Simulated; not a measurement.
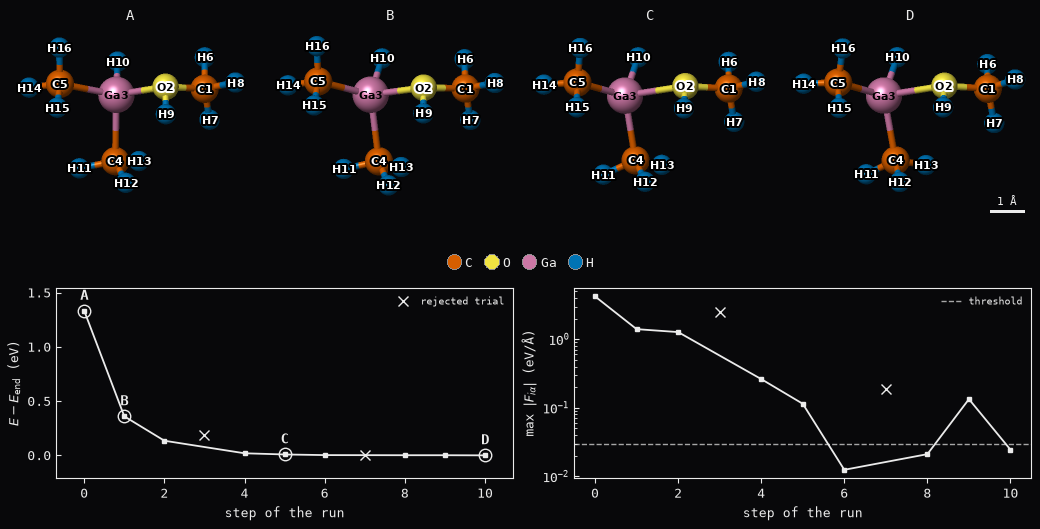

Frames of a relaxation of C3H11GaO (coarse preliminary run), marked on the history of the run. Style: ball-and-stick. Shown at a tilt.

The start comes from a force field.

The calculation used an electronic-structure code, RKS PBE-D4/def2-SVP. (force threshold 0.03 eV/Å; at most 200 steps)

What happens along the run?

The atom that moves furthest after the best rigid fit is Ga3 (0.45 Å). By element the largest moves are Ga 0.45 Å, H 0.44 Å, C 0.15 Å, O 0.12 Å. Among the contacts that change: O2–Ga3 1.846 → 2.206 Å, C4–H12 1.052 → 1.112 Å, C1–H6 1.166 → 1.106 Å, C1–H8 1.160 → 1.110 Å. Bond angles that change, for instance: O2–Ga3–H10 112.0° → 95.0°, C5–Ga3–H10 109.2° → 120.1°, C4–Ga3–C5 107.0° → 117.9°. Over 8 accepted moves (10 points after the start) the energy falls by 1.333 eV. Largest force component: 4.2 eV/Å at the start, 0.024 eV/Å at the end. The line search rejected the trial steps at points 3, 7 of the run, counted from 0. The forces were under the threshold at step 6 (counted from 0), but the run went on from there. The run took 23 s on 4 threads of Arm Neoverse V2, on a shared host. From step 0 to 1: Ga and H atoms move most (0.19 Å), energy −0.973 eV. From step 1 to 5: Ga and H atoms move most (0.22 Å), energy −0.352 eV. From step 5 to 10: H11 moves most (0.21 Å), energy −0.008 eV.
